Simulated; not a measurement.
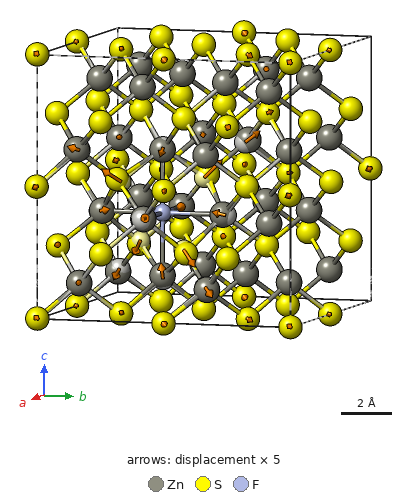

A relaxation of a defect cell of composition Zn₃₂S₃₂F (cell charge −1). The starting structure is drawn faded, the final one solid; orange arrows show the displacements, 5 times their true length.

A ball-and-stick model of the cell of the calculation (origin shifted), seen slightly off an axis.

The calculation used DFT, PBEsol, PAW, plane waves. Set-up: plane-wave cutoff 420 eV; k-point mesh 1 × 1 × 1; mesh shifted by (0.25, 0.25, 0.25); no spin polarisation; atoms relaxed in a fixed cell; force threshold 0.03 eV/Å; at most 80 steps.

**What did the optimiser do to the structure, and how much energy did it gain?**

The largest move is that of an S atom, 0.22 Å along [−1 1 1]. By element the largest moves are S 0.22 Å, Zn 0.16 Å, F 0.01 Å. The cell stays as it was. Among the contacts that change: F–Zn 2.697 → 2.552 Å, F–Zn 2.672 → 2.538 Å, F–Zn 2.661 → 2.550 Å, S–Zn 2.402 → 2.299 Å. Among the angles between lasting bonds that change: S–Zn–S 108.8° → 124.2°, S–Zn–S 109.5° → 124.5°, S–Zn–S 110.3° → 124.4°. The energy falls by 1.115 eV per cell of the calculation in 4 geometry steps. Largest force component: 1.3 eV/Å at the start, 0.028 eV/Å at the end.

Limits of the set-up: the cell is charged, on a uniform background, and energies carry no finite-size correction.

Run time: the PBEsol relaxation behind this (65 atoms in its input) needed 4.1 s on one NVIDIA GB200 GPU, with 8 threads of Arm Neoverse V2. The command was `dft run in.yaml --threads 8 --pin off --max-ram 118750MiB --runs-dir r --events-out ev --progress --plain --backend cuda --devices 0, --max-vram 170GiB`. The host was shared, so the time is rough. The program was a development build.
